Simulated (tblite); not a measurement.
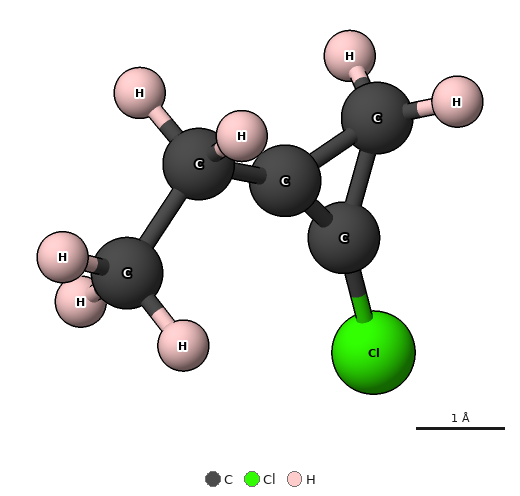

**Figure 1.** The starting structure (ball-and-stick view, seen at a tilt).

**Geometry relaxation, with input and output: C$_{5}$H$_{7}$Cl**

System: C$_{5}$H$_{7}$Cl.
Method: GFN2-xTB geometry optimisation, gas phase (tblite 0.8.0).

## The input
```
{"job": {"kind": "relax", "xc": "GFN2-xTB", "basis": "xTB"}, "charge": 0, "multiplicity": 1}
C      1.697000     0.804800     0.121300
C      0.825400    -0.421200     0.348900
C     -0.530100    -0.230500    -0.049200
C     -1.555000     0.412400    -0.542100
Cl    -2.242500     1.706600    -1.170400
C     -1.811800    -0.934300    -0.111700
H      1.311700     1.671700     0.681000
H      2.723500     0.623800     0.449600
H      1.717800     1.074500    -0.938100
H      0.857500    -0.685400     1.427200
H      1.257700    -1.272800    -0.191400
H     -1.916900    -1.686000    -0.875300
H     -2.338700    -1.063200     0.832500
```

The first line tells a small driver script what to run in tblite; the rest is the geometry in Å.

Hardware: 1 CPU thread, shared host.

Launch command:
```bash
OMP_NUM_THREADS=1 python <driver script> task.json out
```

## Log
```
step      E/eV     max force
  0    -509.58045    2.828
  1    -509.76683    1.794
  2    -509.81345    1.639
  3    -509.85442    0.442
  4    -509.86681    0.373
  5    -509.88086    0.327
  6    -509.88666    0.242
  7    -509.88988    0.136
  8    -509.89146    0.119
  9    -509.89312    0.141
 10    -509.89495    0.130
 11    -509.89685    0.095
 12    -509.89810    0.074
 13    -509.89875    0.061
 14    -509.89919    0.064
 15    -509.89966    0.066
 16    -509.90010    0.054
 17    -509.90042    0.036
 18    -509.90061    0.031
 19    -509.90079    0.037
 20    -509.90105    0.048
 21    -509.90141    0.050
 22    -509.90182    0.050
 23    -509.90220    0.054
 24    -509.90256    0.058
 25    -509.90297    0.059
 26    -509.90347    0.070
 27    -509.90396    0.059
 28    -509.90428    0.036
 29    -509.90440    0.018
 30    -509.90444    0.011
 31    -509.90446    0.009
```

## Trajectory as extended XYZ (Å, eV, eV/Å), 8 of the 32 frames kept, from step=0 to step=31
```
13
Properties=species:S:1:pos:R:3:forces:R:3 step=0 energy=-509.58045
C     1.6970    0.8048    0.1213    0.1800   0.6050   0.0210
C     0.8254   -0.4212    0.3489    1.5180  -0.1650   0.7970
C    -0.5301   -0.2305   -0.0492    0.0180   1.1220  -0.4540
C    -1.5550    0.4124   -0.5421    1.8740   0.0070   0.4680
Cl   -2.2425    1.7066   -1.1704   -1.0980   2.2090  -1.0640
C    -1.8118   -0.9343   -0.1117   -1.5400  -2.2380   0.7850
H     1.3117    1.6717    0.6810    0.0980  -0.3560  -0.2070
H     2.7235    0.6238    0.4496   -0.1750  -0.0150  -0.0560
H     1.7178    1.0745   -0.9381   -0.0220  -0.0650   0.1760
H     0.8575   -0.6854    1.4272   -0.0550   0.0240  -0.3470
H     1.2577   -1.2728   -0.1914   -0.0630  -0.0370   0.0070
H    -1.9169   -1.6860   -0.8753   -0.4460  -0.5740   0.0810
H    -2.3387   -1.0632    0.8325   -0.2880  -0.5160  -0.2060
13
Properties=species:S:1:pos:R:3:forces:R:3 step=4 energy=-509.86681
C     1.7129    0.8208    0.1223    0.0540  -0.0020   0.0190
C     0.8713   -0.4186    0.3649   -0.1780  -0.0260  -0.0260
C    -0.5170   -0.2215   -0.0503    0.0600   0.0480  -0.0060
C    -1.5270    0.4299   -0.5396   -0.1350   0.1950  -0.0820
Cl   -2.2762    1.7859   -1.2078    0.1460  -0.0230   0.0340
C    -1.8286   -0.9677   -0.0999   -0.1340  -0.0310  -0.0130
H     1.3124    1.6641    0.6769    0.0110   0.0280   0.0150
H     2.7267    0.6282    0.4482    0.2110   0.1020   0.0120
H     1.7166    1.0727   -0.9338    0.0250   0.0200  -0.0290
H     0.8604   -0.6877    1.4260    0.1140   0.0000   0.0110
H     1.2615   -1.2769   -0.1908    0.1100   0.0060   0.0360
H    -1.9488   -1.7269   -0.8691   -0.2130  -0.0630   0.2910
H    -2.3684   -1.1018    0.8353   -0.0710  -0.2550  -0.2630
13
Properties=species:S:1:pos:R:3:forces:R:3 step=9 energy=-509.89312
C     1.7235    0.8221    0.1245    0.0030   0.0290  -0.0210
C     0.8695   -0.4154    0.3638    0.0020   0.0200  -0.0280
C    -0.5232   -0.2190   -0.0529   -0.1240  -0.0680  -0.0020
C    -1.5387    0.4327   -0.5400    0.0730  -0.0540   0.0380
Cl   -2.2545    1.8004   -1.2096    0.0610   0.0360  -0.0020
C    -1.8455   -0.9646   -0.1052    0.0540  -0.0410   0.0220
H     1.3200    1.6651    0.6771    0.0100   0.0490   0.0250
H     2.7472    0.6480    0.4454    0.0070   0.0030   0.0010
H     1.7244    1.0753   -0.9317    0.0240   0.0210  -0.0300
H     0.8763   -0.6858    1.4238    0.0040   0.0140   0.0430
H     1.2756   -1.2719   -0.1839    0.0150   0.0000  -0.0250
H    -1.9865   -1.7460   -0.8401   -0.0400  -0.0330  -0.1090
H    -2.3924   -1.1405    0.8111   -0.0890   0.0240   0.0890
13
Properties=species:S:1:pos:R:3:forces:R:3 step=13 energy=-509.89875
C     1.7244    0.8295    0.1217   -0.0210   0.0110  -0.0060
C     0.8694   -0.4113    0.3618    0.0100  -0.0240   0.0190
C    -0.5317   -0.2382   -0.0473    0.0530  -0.0230   0.0200
C    -1.5417    0.4188   -0.5345    0.0180   0.0140   0.0010
Cl   -2.2225    1.8056   -1.2055    0.0280  -0.0100   0.0090
C    -1.8577   -0.9793   -0.1024   -0.0090   0.0060  -0.0020
H     1.3292    1.6740    0.6796   -0.0280   0.0240  -0.0250
H     2.7498    0.6579    0.4422   -0.0320  -0.0490   0.0100
H     1.7348    1.0825   -0.9347   -0.0330   0.0300  -0.0140
H     0.8836   -0.6784    1.4237    0.0100   0.0100   0.0150
H     1.2827   -1.2648   -0.1852    0.0150  -0.0040  -0.0160
H    -2.0081   -1.7513   -0.8510   -0.0170   0.0230   0.0380
H    -2.4166   -1.1445    0.8140    0.0070  -0.0070  -0.0510
13
Properties=species:S:1:pos:R:3:forces:R:3 step=18 energy=-509.90061
C     1.7185    0.8330    0.1191   -0.0090  -0.0070   0.0000
C     0.8728   -0.4135    0.3638   -0.0140  -0.0050  -0.0030
C    -0.5285   -0.2487   -0.0424   -0.0160  -0.0020  -0.0020
C    -1.5332    0.4155   -0.5305    0.0060   0.0140  -0.0040
Cl   -2.2038    1.8056   -1.2018    0.0130   0.0200  -0.0040
C    -1.8603   -0.9802   -0.1027    0.0070  -0.0050   0.0030
H     1.3245    1.6807    0.6736   -0.0250  -0.0150   0.0060
H     2.7407    0.6509    0.4423    0.0080   0.0260  -0.0080
H     1.7286    1.0907   -0.9368   -0.0230  -0.0190  -0.0040
H     0.8905   -0.6747    1.4272    0.0270  -0.0140  -0.0040
H     1.2899   -1.2630   -0.1872    0.0210  -0.0040   0.0230
H    -2.0188   -1.7497   -0.8503    0.0080  -0.0020  -0.0190
H    -2.4253   -1.1461    0.8081   -0.0020   0.0120   0.0170
13
Properties=species:S:1:pos:R:3:forces:R:3 step=22 energy=-509.90182
C     1.7098    0.8327    0.1171    0.0050   0.0220  -0.0050
C     0.8740   -0.4175    0.3657    0.0250  -0.0290   0.0220
C    -0.5280   -0.2562   -0.0387    0.0300  -0.0130   0.0100
C    -1.5261    0.4163   -0.5289   -0.0170  -0.0150   0.0000
Cl   -2.1840    1.8130   -1.2001    0.0130   0.0050   0.0020
C    -1.8626   -0.9799   -0.1036   -0.0170   0.0010  -0.0010
H     1.3104    1.6780    0.6699   -0.0220   0.0090   0.0260
H     2.7335    0.6571    0.4378    0.0210   0.0380  -0.0090
H     1.7131    1.0886   -0.9383   -0.0080  -0.0100  -0.0360
H     0.9059   -0.6781    1.4281   -0.0340  -0.0070   0.0340
H     1.3027   -1.2636   -0.1796   -0.0160  -0.0330  -0.0340
H    -2.0226   -1.7475   -0.8548    0.0050   0.0280   0.0250
H    -2.4305   -1.1424    0.8077    0.0160   0.0060  -0.0340
13
Properties=species:S:1:pos:R:3:forces:R:3 step=27 energy=-509.90396
C     1.6949    0.8352    0.1125   -0.0010  -0.0290   0.0090
C     0.8840   -0.4315    0.3740   -0.0290   0.0150  -0.0170
C    -0.5202   -0.2707   -0.0307   -0.0120  -0.0050   0.0010
C    -1.5091    0.4145   -0.5242    0.0520   0.0270   0.0040
Cl   -2.1419    1.8242   -1.1943    0.0090  -0.0080   0.0060
C    -1.8655   -0.9760   -0.1055    0.0450  -0.0120   0.0130
H     1.2787    1.6719    0.6689    0.0070  -0.0140  -0.0340
H     2.7261    0.6872    0.4238    0.0070   0.0230  -0.0080
H     1.6815    1.0804   -0.9472   -0.0110   0.0110   0.0370
H     0.9186   -0.6873    1.4390   -0.0130  -0.0020  -0.0350
H     1.3162   -1.2749   -0.1764   -0.0260   0.0180   0.0220
H    -2.0291   -1.7384   -0.8587   -0.0110  -0.0180  -0.0150
H    -2.4386   -1.1343    0.8010   -0.0180  -0.0040   0.0170
13
Properties=species:S:1:pos:R:3:forces:R:3 step=31 energy=-509.90446
C     1.6912    0.8341    0.1120    0.0030   0.0040   0.0000
C     0.8852   -0.4342    0.3753    0.0040   0.0000   0.0010
C    -0.5179   -0.2753   -0.0281    0.0010   0.0020  -0.0010
C    -1.5016    0.4154   -0.5226   -0.0080  -0.0050   0.0000
Cl   -2.1296    1.8266   -1.1922    0.0050   0.0040   0.0000
C    -1.8636   -0.9761   -0.1051   -0.0040   0.0000  -0.0010
H     1.2708    1.6695    0.6656   -0.0020   0.0050  -0.0040
H     2.7249    0.6970    0.4195    0.0030  -0.0030   0.0010
H     1.6723    1.0795   -0.9466   -0.0030   0.0070  -0.0010
H     0.9201   -0.6900    1.4392   -0.0040  -0.0050   0.0020
H     1.3171   -1.2769   -0.1741   -0.0030  -0.0070   0.0010
H    -2.0315   -1.7368   -0.8603    0.0030   0.0000   0.0020
H    -2.4416   -1.1324    0.7997    0.0050   0.0000   0.0000
```

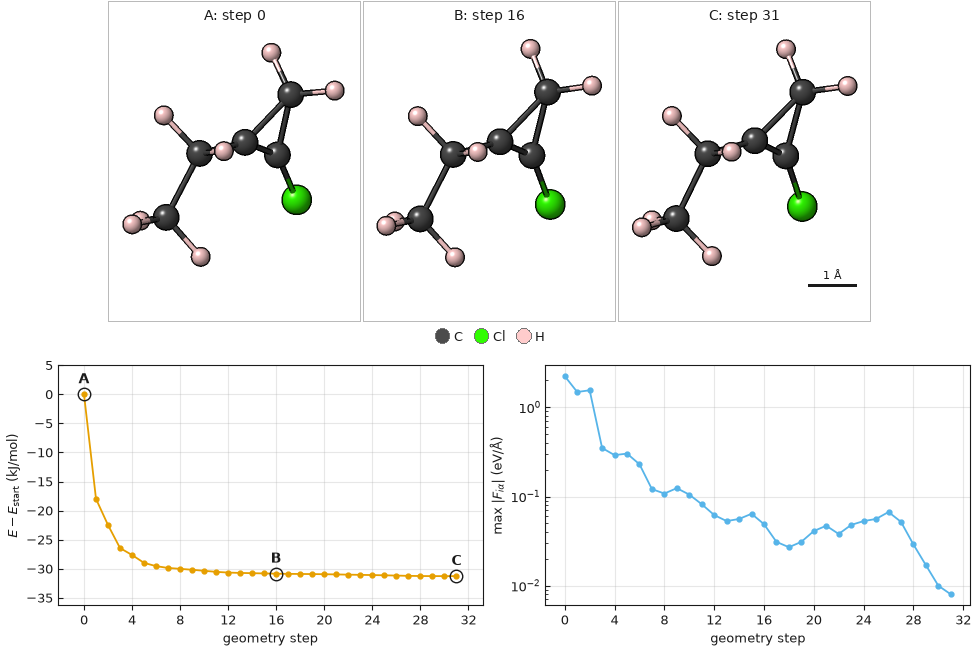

**Figure 2.** Frames of the relaxation (ball-and-stick view, seen at a tilt) above the curves, on which the letters mark them (steps are counted from 0).

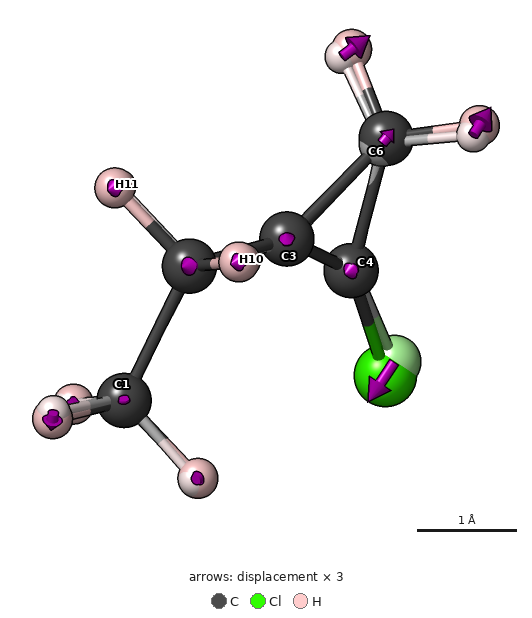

**Figure 3.** Start (faint) and end (solid) with the displacements as pink arrows, magnified 3 times (ball-and-stick view, seen at a tilt). The two geometries are laid on each other by the best rigid fit. The atom that moves furthest after the best rigid fit is Cl5 (0.17 Å). By element the largest moves are Cl 0.17 Å, H 0.13 Å, C 0.07 Å. Among the contacts that change: C4–Cl5 1.594 → 1.684 Å, C4–C6 1.437 → 1.497 Å, C3–C6 1.464 → 1.519 Å, C2–C3 1.426 → 1.469 Å. Among the angles that change: H12–C6–H13 119.0° → 113.4°, C2–C3–C4 156.5° → 152.3°, C3–C6–H13 116.3° → 119.7°. Over 31 geometry steps the energy falls by 31.3 kJ/mol. The largest force component goes from 2.2 to 0.008 eV/Å. (Atoms are counted from 1 in the order of the input.)

## Results in brief

| quantity | value |
| --- | --- |
| outcome | converged |
| total energy | −509.9045 eV |
| peak memory | 0.18 GiB |

Cost: the GFN2-xTB geometry optimisation behind this (13 atoms in its input) took 0.13 s of wall time on one thread of Arm Neoverse V2. The machine was shared, so the time is rough.
